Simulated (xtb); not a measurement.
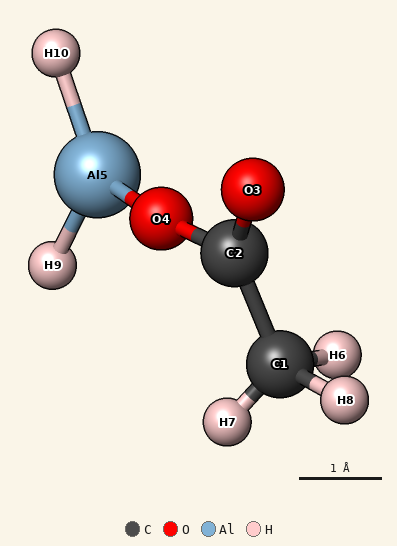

Figure 1. The starting structure (ball-and-stick view, seen at a tilt; atoms are numbered from 1 in the order of the input). Sticks mark near contacts. Bond lengths as drawn: Al–H 1.52 to 1.57 Å, Al–O 1.72 Å, C–C 1.51 Å, C–H 0.97 to 1.21 Å and C–O 1.34 to 1.36 Å.

Geometry relaxation, with input and output: C₂H₅AlO₂ (part 1 of 2)

The run: geometry relaxation of C₂H₅AlO₂, SMILES CC(=O)[O][AlH2]. Method and program: GFN1-xTB (xtb 6.7.1).

The atoms were displaced at random from an optimised geometry.

Input (start.xyz)
```
10

C     -0.36198    -1.45824     0.42825
C     -0.00400    -0.63653    -0.78697
O      0.05305    -0.97799    -2.08413
O      0.34162     0.62910    -0.43198
Al     0.36595     2.24854     0.14122
H     -1.34106    -1.12940     0.80704
H      0.29346    -1.48555     1.14676
H     -0.65882    -2.60280     0.17466
H      0.74295     2.40395     1.60372
H      0.54493     3.30547    -1.00696
```

Run on 1 thread of Intel Xeon @ 2.50GHz (Skylake/Cascade Lake), 128 GiB of memory available, shared host.

Launch command:
```bash
xtb start.xyz --gfn 1 -o crude > xtb.out 2> xtb.err
```

Output
```
* xtb version 6.7.1
   ID    Z sym.   atoms
    1    6 C      1, 2
    2    8 O      3, 4
    3   13 Al     5
    4    1 H      6-10

           -------------------------------------------------
          |                Calculation Setup                |
           -------------------------------------------------

          program call               : xtb start.xyz --gfn 1 -o crude
          coordinate file            : start.xyz
          omp threads                :                     1

           -------------------------------------------------
          |                 G F N 1 - x T B                 |
           -------------------------------------------------

      * Hamiltonian:
        H0-scaling (s, p, d)           1.850000    2.250000    2.000000
        zeta-weighting                 0.000000
      * Dispersion:
        s8                             2.400000
        a1                             0.630000
        a2                             5.000000
        s9                             0.000000
      * Repulsion:
        kExp                           1.500000
        rExp                           1.000000
      * Coulomb:
        alpha                          2.000000
        third order                    atomic
        anisotropic                    false
      * Halogen bond correction:
        rad-scale                      1.300000
        damping                        0.440000

          ...................................................
          :                      SETUP                      :
          :.................................................:
          :  # basis functions                  36          :
          :  # atomic orbitals                  35          :
          :  # shells                           21          :
          :  # electrons                        28          :
          :  # halogen bonds                     0          :
          :  max. iterations                   250          :
          :  Hamiltonian                  GFN1-xTB          :
          :  restarted?                      false          :
          :  GBSA solvation                  false          :
          :  PC potential                    false          :
          :  electronic temp.          300.0000000     K    :
          :  accuracy                    1.0000000          :
          :  -> integral cutoff          0.2500000E+02      :
          :  -> integral neglect         0.1000000E-07      :
          :  -> SCF convergence          0.1000000E-05 Eh   :
          :  -> wf. convergence          0.2000000E-04 e    :
          :  Broyden damping             0.4000000          :
          :  net charge                          0          :
          :  unpaired electrons                  0          :
          ...................................................

 iter      E             dE          RMSdq      gap      omega  full diag
   1    -17.5576303 -0.175576E+02  0.757E+00    5.57       0.0  T
   2    -17.7154080 -0.157778E+00  0.450E+00    3.57       1.0  T
   3    -17.7328235 -0.174156E-01  0.257E+00    4.90       1.0  T
   4    -17.7524508 -0.196272E-01  0.389E-01    4.23       1.0  T
   5    -17.7537770 -0.132627E-02  0.766E-02    4.42       1.0  T
   6    -17.7538358 -0.587993E-04  0.141E-02    4.39       2.2  T
   7    -17.7538372 -0.133485E-05  0.184E-03    4.38      17.2  T
   8    -17.7538371  0.611700E-07  0.274E-03    4.38      11.5  T
   9    -17.7538372 -0.751285E-07  0.406E-04    4.38      77.8  T
  10    -17.7538372 -0.184274E-08  0.205E-04    4.38     154.4  T
  11    -17.7538372 -0.436099E-09  0.104E-05    4.38    3052.9  T
  12    -17.7538372 -0.111555E-11  0.295E-06    4.38   10731.6  T

   *** convergence criteria satisfied after 12 iterations ***

         #    Occupation            Energy/Eh            Energy/eV
      -------------------------------------------------------------
         1        2.0000           -0.8060689             -21.9343
       ...           ...                  ...                  ...
         8        2.0000           -0.5469024             -14.8820
         9        2.0000           -0.5326125             -14.4931
        10        2.0000           -0.5218616             -14.2006
        11        2.0000           -0.5105903             -13.8939
        12        2.0000           -0.4932405             -13.4218
        13        2.0000           -0.4626849             -12.5903
        14        2.0000           -0.4547267             -12.3737 (HOMO)
        15                         -0.2937670              -7.9938 (LUMO)
        16                         -0.2476603              -6.7392
        17                         -0.1611244              -4.3844
        18                         -0.1301710              -3.5421
        19                         -0.1091787              -2.9709
       ...                                ...                  ...
        35                          1.1470544              31.2129
      -------------------------------------------------------------
                  HL-Gap            0.1609597 Eh            4.3799 eV
             Fermi-level           -0.3742468 Eh          -10.1838 eV

 SCC (total)                   0 d,  0 h,  0 min,  0.012 sec
 SCC setup                      ...        0 min,  0.000 sec (  0.738%)
 Dispersion                     ...        0 min,  0.000 sec (  0.319%)
 classical contributions        ...        0 min,  0.000 sec (  0.140%)
 integral evaluation            ...        0 min,  0.002 sec ( 20.749%)
 iterations                     ...        0 min,  0.004 sec ( 34.324%)
 molecular gradient             ...        0 min,  0.005 sec ( 42.120%)
 printout                       ...        0 min,  0.000 sec (  1.504%)

         :::::::::::::::::::::::::::::::::::::::::::::::::::::
         ::                     SUMMARY                     ::
         :::::::::::::::::::::::::::::::::::::::::::::::::::::
         :: total energy             -17.635140079285 Eh    ::
         :: gradient norm              0.279070027726 Eh/a0 ::
         :: HOMO-LUMO gap              4.379935162990 eV    ::
         ::.................................................::
         :: SCC energy               -17.753837191755 Eh    ::
         :: -> electrostatic           0.102823380143 Eh    ::
         :: repulsion energy           0.121405144480 Eh    ::
         :: dispersion energy         -0.002708032009 Eh    ::
         :: halogen bond corr.         0.000000000000 Eh    ::
         :: add. restraining           0.000000000000 Eh    ::
         :: total charge               0.000000000000 e     ::
         :::::::::::::::::::::::::::::::::::::::::::::::::::::

      -----------------------------------------------------------
     |                   =====================                   |
     |                        A N C O P T                        |
     |                   =====================                   |
     |               Approximate Normal Coordinate               |
     |                Rational Function Optimizer                |
      -----------------------------------------------------------
      -----------------------------------------------------------
     |                   =====================                   |
     |                        A N C O P T                        |
     |                   =====================                   |
     |               Approximate Normal Coordinate               |
     |                Rational Function Optimizer                |
      -----------------------------------------------------------

          ...................................................
          :                      SETUP                      :
          :.................................................:
          :   optimization level             crude          :
          :   max. optcycles                   200          :
          :   ANC micro-cycles                  20          :
          :   degrees of freedom                24          :
          :.................................................:
          :   RF solver                   davidson          :
          :   write xtbopt.log                true          :
          :   linear?                        false          :
          :   energy convergence         0.5000000E-03 Eh   :
          :   grad. convergence          0.1000000E-01 Eh/α :
          :   maxmium RF displ.          1.0000000          :
          :   Hlow (freq-cutoff)         0.1000000E-01      :
          :   Hmax (freq-cutoff)         5.0000000          :
          :   S6 in model hess.         20.0000000          :
          ...................................................

generating ANC from exact Hessian ...
Using Lindh-Hessian (1995)
 Shifting diagonal of input Hessian by    9.5231868566913319E-003
 Lowest  eigenvalues of input Hessian
    0.000000    0.000000    0.000000    0.000000    0.000000    0.000000
    0.010000    0.010731    0.011499    0.018415    0.024175    0.032920
    0.038815    0.045262    0.076458    0.087030    0.112188    0.135506
 Highest eigenvalues
    0.682893    0.932349    1.076569    1.378370    1.656464    1.946319

........................................................................
.............................. CYCLE    1 ..............................
........................................................................

 iter      E             dE          RMSdq      gap      omega  full diag
   1    -17.7538372 -0.177538E+02  0.108E-07    4.38       0.0  T
   2    -17.7538372 -0.142109E-13  0.572E-08    4.38  100000.0  T
   3    -17.7538372  0.177636E-13  0.159E-08    4.38  100000.0  T
     SCC iter.                  ...        0 min,  0.001 sec
     gradient                   ...        0 min,  0.005 sec
 * total energy  :   -17.6351401 Eh     change       -0.9947598E-13 Eh
   gradient norm :     0.2790696 Eh/α   predicted     0.0000000E+00 (-100.00%)
   displ. norm   :     0.3339274 α      lambda       -0.6645181E-01
   maximum displ.:     0.1648792 α      in ANC's #22, #3, #8, ...

........................................................................
.............................. CYCLE    2 ..............................
........................................................................

 iter      E             dE          RMSdq      gap      omega  full diag
   1    -17.8058187 -0.178058E+02  0.295E-01    5.31       0.0  T
   2    -17.8068197 -0.100094E-02  0.145E-01    5.30       1.0  T
   3    -17.8068389 -0.192410E-04  0.885E-02    5.32       1.0  T
   4    -17.8068375  0.146106E-05  0.202E-02    5.30       1.6  T
   5    -17.8068410 -0.357169E-05  0.391E-03    5.31       8.1  T
   6    -17.8068411 -0.990402E-07  0.949E-04    5.31      33.3  T
   7    -17.8068411 -0.215490E-08  0.168E-04    5.31     188.1  T
   8    -17.8068411 -0.684786E-10  0.146E-05    5.31    2163.9  T
     SCC iter.                  ...        0 min,  0.002 sec
     gradient                   ...        0 min,  0.005 sec
 * total energy  :   -17.6802463 Eh     change       -0.4510618E-01 Eh
   gradient norm :     0.0933264 Eh/α   predicted    -0.3693084E-01 ( -18.12%)
   displ. norm   :     0.2670345 α      lambda       -0.1347984E-01
   maximum displ.:     0.1260712 α      in ANC's #8, #3, #11, ...

........................................................................
.............................. CYCLE    3 ..............................
........................................................................

 iter      E             dE          RMSdq      gap      omega  full diag
   1    -17.8326021 -0.178326E+02  0.176E-01    5.77       0.0  T
   2    -17.8330325 -0.430368E-03  0.691E-02    5.75       1.0  T
   3    -17.8330365 -0.404588E-05  0.417E-02    5.75       1.0  T
   4    -17.8330365  0.100551E-07  0.611E-03    5.75       5.2  T
   5    -17.8330367 -0.150687E-06  0.148E-03    5.75      21.3  T
   6    -17.8330367 -0.163485E-07  0.425E-04    5.75      74.5  T
   7    -17.8330367 -0.605169E-09  0.108E-04    5.75     293.9  T
   8    -17.8330367 -0.262226E-10  0.640E-06    5.75    4938.9  T
     SCC iter.                  ...        0 min,  0.002 sec
     gradient                   ...        0 min,  0.005 sec
 * total energy  :   -17.6858831 Eh     change       -0.5636855E-02 Eh
   gradient norm :     0.0473326 Eh/α   predicted    -0.7220524E-02 (  28.09%)
   displ. norm   :     0.1429758 α      lambda       -0.2138957E-02
   maximum displ.:     0.0791495 α      in ANC's #3, #4, #8, ...

........................................................................
.............................. CYCLE    4 ..............................
........................................................................

 iter      E             dE          RMSdq      gap      omega  full diag
   1    -17.8239974 -0.178240E+02  0.714E-02    5.56       0.0  T
   2    -17.8240807 -0.833093E-04  0.282E-02    5.58       1.1  T
   3    -17.8240818 -0.114078E-05  0.167E-02    5.58       1.9  T
   4    -17.8240819 -0.382089E-07  0.351E-03    5.58       9.0  T
   5    -17.8240819 -0.175646E-07  0.752E-04    5.58      42.0  T
   6    -17.8240819 -0.192114E-08  0.172E-04    5.58     183.6  T
   7    -17.8240819 -0.363958E-09  0.255E-05    5.58    1241.4  T
     SCC iter.                  ...        0 min,  0.002 sec
     gradient                   ...        0 min,  0.005 sec
 * total energy  :   -17.6866783 Eh     change       -0.7951951E-03 Eh
   gradient norm :     0.0111998 Eh/α   predicted    -0.1091341E-02 (  37.24%)
   displ. norm   :     0.1955967 α      lambda       -0.8784272E-03
   maximum displ.:     0.1441983 α      in ANC's #3, #2, #4, ...

........................................................................
.............................. CYCLE    5 ..............................
........................................................................

 iter      E             dE          RMSdq      gap      omega  full diag
   1    -17.8261140 -0.178261E+02  0.339E-02    5.53       0.0  T
   2    -17.8261180 -0.397518E-05  0.164E-02    5.53       1.9  T
   3    -17.8261180 -0.429828E-07  0.682E-03    5.53       4.6  T
   4    -17.8261180 -0.968331E-08  0.118E-03    5.53      26.8  T
   5    -17.8261180 -0.102736E-07  0.222E-04    5.53     142.4  T
   6    -17.8261180 -0.381636E-09  0.705E-05    5.53     448.5  T
   7    -17.8261180 -0.181757E-10  0.128E-05    5.53    2471.1  T
     SCC iter.                  ...        0 min,  0.002 sec
     gradient                   ...        0 min,  0.005 sec
 * total energy  :   -17.6868461 Eh     change       -0.1677552E-03 Eh
   gradient norm :     0.0124140 Eh/α   predicted    -0.4560173E-03 ( 171.83%)
   displ. norm   :     0.1301487 α      lambda       -0.6803033E-03
   maximum displ.:     0.0839763 α      in ANC's #2, #4, #8, ...

........................................................................
.............................. CYCLE    6 ..............................
........................................................................
```

The xtb run behind this (10 atoms in its input) took 0.11 s of wall time on one thread of Intel Xeon Platinum 8259CL (Skylake/Cascade Lake). The machine was shared, so the time is rough.
